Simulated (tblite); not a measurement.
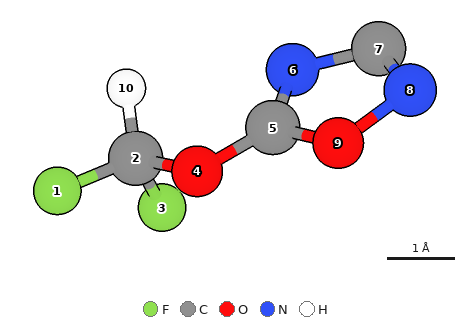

Figure 1. The structure as given in the input (ball-and-stick view, seen at a tilt; atoms are numbered from 1 in the order of the input). Bond lengths as drawn: C–F 1.34 to 1.36 Å, C–H 1.11 Å, C–N 1.30 to 1.38 Å, C–O 1.33 to 1.41 Å and N–O 1.40 Å.

**Geometry relaxation of C$_{3}$HF$_{2}$N$_{2}$O$_{2}$**

System: C$_{3}$HF$_{2}$N$_{2}$O$_{2}$, multiplicity 2, SMILES FC(F)Oc1n[c]no1.
Method: GFN2-xTB geometry optimisation, gas phase (tblite 0.8.0).

It belongs to a series of runs on one base structure; here: H removed from aryl C.

Output:
```
step      E/eV     max force
  0    -822.51077    3.163
  1    -822.69698    1.003
  2    -822.71069    0.238
  3    -822.71405    0.141
  4    -822.71584    0.121
  5    -822.71688    0.109
  6    -822.71779    0.060
  7    -822.71805    0.047
  8    -822.71816    0.042
  9    -822.71826    0.038
 10    -822.71834    0.030
 11    -822.71843    0.026
 12    -822.71851    0.032
 13    -822.71862    0.038
 14    -822.71875    0.039
 15    -822.71894    0.051
 16    -822.71918    0.067
 17    -822.71948    0.070
 18    -822.71983    0.058
 19    -822.72020    0.051
 20    -822.72054    0.044
 21    -822.72081    0.039
 22    -822.72103    0.042
 23    -822.72121    0.046
 24    -822.72138    0.044
 25    -822.72154    0.033
 26    -822.72164    0.030
 27    -822.72170    0.022
 28    -822.72175    0.021
 29    -822.72179    0.024
 30    -822.72185    0.032
 31    -822.72194    0.036
 32    -822.72208    0.037
 33    -822.72227    0.045
 34    -822.72248    0.045
 35    -822.72265    0.045
 36    -822.72275    0.028
 37    -822.72280    0.022
 38    -822.72284    0.016
 39    -822.72286    0.013
 40    -822.72287    0.012
 41    -822.72290    0.018
 42    -822.72295    0.024
 43    -822.72303    0.026
 44    -822.72311    0.027
 45    -822.72319    0.023
 46    -822.72325    0.024
 47    -822.72333    0.030
 48    -822.72344    0.032
 49    -822.72353    0.026
 50    -822.72357    0.013
 51    -822.72358    0.010
```

Trajectory as extended XYZ (Å, eV, eV/Å), 11 of the 52 frames kept, from step=0 to step=51:
```
10
Properties=species:S:1:pos:R:3:forces:R:3 step=0 energy=-822.51077
F    -2.3816    0.0689   -1.4526    0.3930   0.0000   0.4860
C    -1.5526   -0.0814   -0.4077   -0.0540   0.8300  -0.3510
F    -2.0511    0.6503    0.6195    0.1510  -0.4830  -0.5100
O    -0.3082    0.4723   -0.7837   -0.5960  -0.8020   0.7310
C     0.6601    0.1685    0.0769    0.9500   0.4910  -0.5480
N     0.6391   -0.6499    1.0853    1.7010   0.5690   0.2560
C     1.9351   -0.5322    1.5414    0.2910   1.6810  -2.1170
N     2.7246    0.2955    0.8422   -2.4010  -1.7460   1.0900
O     1.8643    0.7628   -0.1590   -0.5860  -0.7490   0.8900
H    -1.5209   -1.1501   -0.1273    0.1500   0.2100   0.0740
10
Properties=species:S:1:pos:R:3:forces:R:3 step=5 energy=-822.71688
F    -2.3657    0.0785   -1.4446    0.0520   0.0420  -0.0350
C    -1.5499   -0.0724   -0.4078   -0.0130   0.0200   0.0120
F    -2.0575    0.6356    0.6087   -0.0650  -0.0020   0.0420
O    -0.3177    0.4447   -0.7655    0.0160   0.0360  -0.0840
C     0.6775    0.1727    0.0622   -0.0160  -0.0290   0.0480
N     0.6644   -0.6332    1.0852   -0.0040  -0.0070  -0.0200
C     1.9296   -0.5170    1.5142   -0.0510   0.0180  -0.0440
N     2.6884    0.2712    0.8539    0.0320   0.0260  -0.0210
O     1.8501    0.7591   -0.1513    0.0140  -0.0360   0.0250
H    -1.5101   -1.1345   -0.1200    0.0340  -0.0690   0.0770
10
Properties=species:S:1:pos:R:3:forces:R:3 step=10 energy=-822.71834
F    -2.3568    0.0833   -1.4483    0.0010  -0.0240  -0.0020
C    -1.5493   -0.0723   -0.4058   -0.0020   0.0060   0.0020
F    -2.0653    0.6326    0.6102   -0.0110   0.0010  -0.0050
O    -0.3181    0.4469   -0.7673    0.0030   0.0100   0.0280
C     0.6759    0.1726    0.0614    0.0160  -0.0050  -0.0100
N     0.6626   -0.6345    1.0825   -0.0130  -0.0020   0.0090
C     1.9270   -0.5165    1.5121    0.0040  -0.0040  -0.0080
N     2.6875    0.2714    0.8523   -0.0050  -0.0150   0.0050
O     1.8501    0.7565   -0.1523    0.0000   0.0170  -0.0160
H    -1.5046   -1.1352   -0.1097    0.0070   0.0160  -0.0030
10
Properties=species:S:1:pos:R:3:forces:R:3 step=15 energy=-822.71894
F    -2.3495    0.0708   -1.4534   -0.0080   0.0010   0.0120
C    -1.5488   -0.0691   -0.4031   -0.0030  -0.0060   0.0020
F    -2.0787    0.6331    0.6074   -0.0240   0.0130  -0.0230
O    -0.3207    0.4617   -0.7569   -0.0160  -0.0060  -0.0320
C     0.6775    0.1726    0.0600   -0.0270   0.0370   0.0220
N     0.6604   -0.6355    1.0803    0.0250   0.0110  -0.0090
C     1.9257   -0.5204    1.5084    0.0140  -0.0200   0.0090
N     2.6879    0.2662    0.8500    0.0150  -0.0100  -0.0130
O     1.8515    0.7550   -0.1554    0.0050  -0.0140   0.0290
H    -1.4963   -1.1296   -0.1023    0.0200  -0.0070   0.0030
10
Properties=species:S:1:pos:R:3:forces:R:3 step=20 energy=-822.72054
F    -2.3374    0.0346   -1.4625   -0.0010  -0.0020  -0.0260
C    -1.5506   -0.0624   -0.3971    0.0020  -0.0080  -0.0230
F    -2.1258    0.6411    0.5874    0.0320  -0.0110  -0.0100
O    -0.3303    0.4964   -0.7375    0.0220  -0.0010   0.0350
C     0.6745    0.1888    0.0667    0.0150  -0.0090   0.0170
N     0.6602   -0.6333    1.0764   -0.0300   0.0020   0.0300
C     1.9297   -0.5408    1.4966   -0.0020  -0.0080  -0.0390
N     2.6962    0.2429    0.8389   -0.0010  -0.0100  -0.0150
O     1.8570    0.7535   -0.1527   -0.0150   0.0410   0.0000
H    -1.4645   -1.1162   -0.0811   -0.0220   0.0030   0.0340
10
Properties=species:S:1:pos:R:3:forces:R:3 step=26 energy=-822.72164
F    -2.3212    0.0073   -1.4754    0.0150   0.0020   0.0020
C    -1.5500   -0.0594   -0.3958   -0.0060  -0.0030   0.0100
F    -2.1522    0.6457    0.5708   -0.0080   0.0140  -0.0080
O    -0.3351    0.5201   -0.7198   -0.0070  -0.0160   0.0080
C     0.6709    0.2014    0.0774   -0.0010   0.0180   0.0100
N     0.6572   -0.6303    1.0791    0.0150  -0.0200  -0.0160
C     1.9344   -0.5600    1.4799    0.0100   0.0020   0.0080
N     2.7013    0.2246    0.8239   -0.0040   0.0010   0.0090
O     1.8545    0.7609   -0.1469   -0.0040   0.0000  -0.0160
H    -1.4508   -1.1056   -0.0581   -0.0090   0.0010  -0.0070
10
Properties=species:S:1:pos:R:3:forces:R:3 step=31 energy=-822.72194
F    -2.3105   -0.0035   -1.4815   -0.0120   0.0040  -0.0020
C    -1.5518   -0.0580   -0.3924    0.0010   0.0050  -0.0090
F    -2.1672    0.6523    0.5618   -0.0130  -0.0040  -0.0070
O    -0.3382    0.5269   -0.7092   -0.0020   0.0120  -0.0160
C     0.6703    0.2060    0.0825   -0.0010  -0.0320  -0.0160
N     0.6603   -0.6350    1.0764    0.0150   0.0060   0.0100
C     1.9387   -0.5668    1.4736    0.0150  -0.0080   0.0000
N     2.7037    0.2207    0.8194    0.0080   0.0150  -0.0040
O     1.8534    0.7639   -0.1463    0.0000  -0.0010   0.0290
H    -1.4498   -1.1019   -0.0493   -0.0110   0.0040   0.0150
10
Properties=species:S:1:pos:R:3:forces:R:3 step=36 energy=-822.72275
F    -2.2893   -0.0257   -1.4990   -0.0110  -0.0130  -0.0130
C    -1.5598   -0.0530   -0.3883    0.0030   0.0040  -0.0030
F    -2.2102    0.6716    0.5311    0.0000   0.0000   0.0170
O    -0.3447    0.5390   -0.6838    0.0120  -0.0110  -0.0050
C     0.6716    0.2032    0.0924   -0.0010   0.0110   0.0130
N     0.6792   -0.6544    1.0719   -0.0060  -0.0250  -0.0090
C     1.9619   -0.5853    1.4560    0.0010   0.0040   0.0030
N     2.7134    0.2219    0.8096   -0.0030   0.0000   0.0080
O     1.8486    0.7768   -0.1342   -0.0050   0.0040  -0.0130
H    -1.4619   -1.0895   -0.0207    0.0100   0.0260   0.0030
10
Properties=species:S:1:pos:R:3:forces:R:3 step=41 energy=-822.72290
F    -2.2846   -0.0346   -1.5029    0.0020   0.0000   0.0080
C    -1.5611   -0.0504   -0.3877    0.0080  -0.0050   0.0060
F    -2.2199    0.6753    0.5252    0.0040   0.0090  -0.0060
O    -0.3457    0.5435   -0.6784   -0.0080   0.0090  -0.0130
C     0.6712    0.2041    0.0954   -0.0060  -0.0030  -0.0140
N     0.6815   -0.6603    1.0690    0.0050   0.0040  -0.0060
C     1.9648   -0.5902    1.4513    0.0050  -0.0100   0.0040
N     2.7143    0.2208    0.8077   -0.0050   0.0000   0.0060
O     1.8473    0.7793   -0.1323   -0.0080   0.0030   0.0090
H    -1.4591   -1.0828   -0.0124    0.0030  -0.0060   0.0050
10
Properties=species:S:1:pos:R:3:forces:R:3 step=46 energy=-822.72325
F    -2.2780   -0.0534   -1.5037   -0.0060  -0.0090  -0.0080
C    -1.5610   -0.0469   -0.3844   -0.0050   0.0000  -0.0020
F    -2.2288    0.6935    0.5099   -0.0030  -0.0060   0.0120
O    -0.3472    0.5484   -0.6753    0.0080  -0.0060   0.0000
C     0.6695    0.2013    0.0951    0.0150   0.0140  -0.0020
N     0.6870   -0.6788    1.0547   -0.0060   0.0020  -0.0150
C     1.9694   -0.6040    1.4397   -0.0120   0.0000  -0.0060
N     2.7113    0.2255    0.8107    0.0080  -0.0040   0.0100
O     1.8400    0.7913   -0.1201    0.0220   0.0100   0.0010
H    -1.4533   -1.0723    0.0084   -0.0190   0.0000   0.0100
10
Properties=species:S:1:pos:R:3:forces:R:3 step=51 energy=-822.72358
F    -2.2752   -0.0702   -1.5036    0.0050   0.0010   0.0090
C    -1.5618   -0.0450   -0.3818   -0.0010   0.0000   0.0010
F    -2.2334    0.7082    0.4998    0.0020  -0.0040  -0.0070
O    -0.3470    0.5487   -0.6764   -0.0030   0.0010   0.0010
C     0.6718    0.2017    0.0916   -0.0020  -0.0010  -0.0010
N     0.6918   -0.6945    1.0362   -0.0010   0.0020  -0.0010
C     1.9711   -0.6158    1.4294    0.0010   0.0010  -0.0020
N     2.7097    0.2302    0.8190    0.0000   0.0000   0.0000
O     1.8385    0.8052   -0.1074    0.0000  -0.0030   0.0030
H    -1.4566   -1.0639    0.0283   -0.0010   0.0030  -0.0020
```

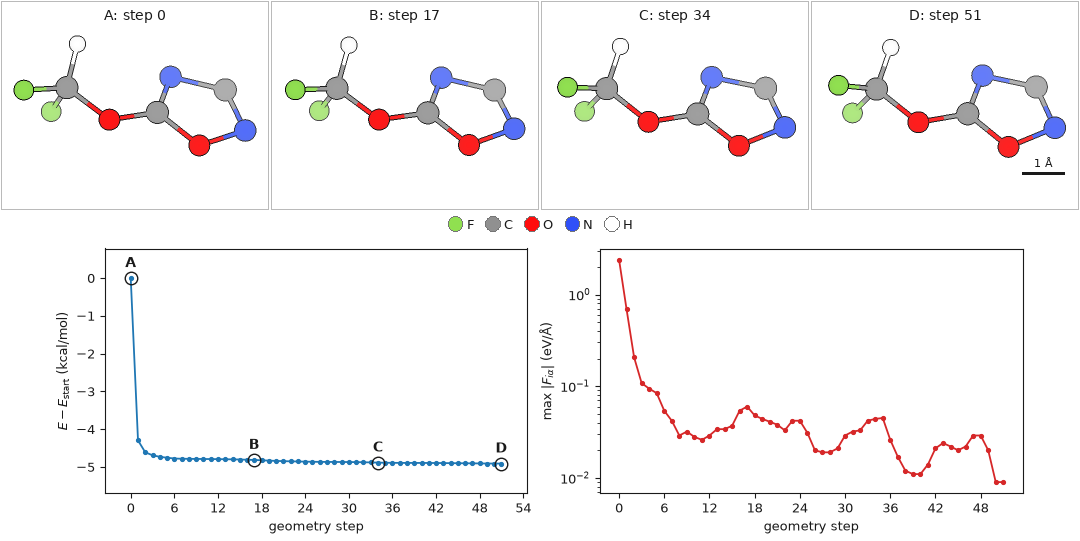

Figure 2. Frames of the relaxation (ball-and-stick view, seen at a tilt) above the curves, on which the letters mark them (steps are counted from 0).

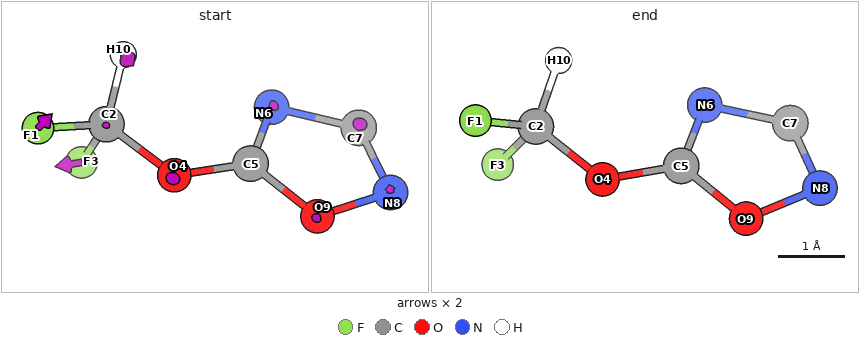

Figure 3. Before (left) and after (right) the relaxation, at one scale (ball-and-stick view, seen at a tilt). The pink arrows give the displacements, magnified 2 times. F3 moves most after the best rigid fit: 0.23 Å. By element the largest moves are F 0.23 Å, H 0.19 Å, C 0.14 Å, O 0.14 Å, N 0.08 Å. Among the contacts that change: C7–N8 1.341 → 1.278 Å, N6–C7 1.379 → 1.341 Å, C5–O9 1.363 → 1.329 Å, C2–O4 1.413 → 1.384 Å. Among the angles that change: C2–O4–C5 112.3° → 116.1°, O4–C5–O9 115.6° → 118.1°. After 51 geometry steps the energy has fallen by 4.91 kcal/mol. The largest force component goes from 2.4 to 0.009 eV/Å. (Atoms are counted from 1 in the order of the input.)

This output came from the following input.

Input file:
```
{"job": {"kind": "relax", "xc": "GFN2-xTB", "basis": "xTB"}, "charge": 0, "multiplicity": 2}
F     -2.381600     0.068900    -1.452600
C     -1.552600    -0.081400    -0.407700
F     -2.051100     0.650300     0.619500
O     -0.308200     0.472300    -0.783700
C      0.660100     0.168500     0.076900
N      0.639100    -0.649900     1.085300
C      1.935100    -0.532200     1.541400
N      2.724600     0.295500     0.842200
O      1.864300     0.762800    -0.159000
H     -1.520900    -1.150100    -0.127300
```

The first line tells a small driver script what to run in tblite; the rest is the geometry in Å.

Run as:
```bash
OMP_NUM_THREADS=1 python <driver script> task.json out
```

Results in brief:

| quantity | value |
| --- | --- |
| outcome | converged |
| total energy | −822.7236 eV |
| hardware | 1 CPU thread, shared host |
| peak memory | 0.18 GiB |

Timing: the GFN2-xTB geometry optimisation behind this (10 atoms in its input) took 0.15 s on one thread of AMD EPYC 9R45. The machine was shared with other jobs.
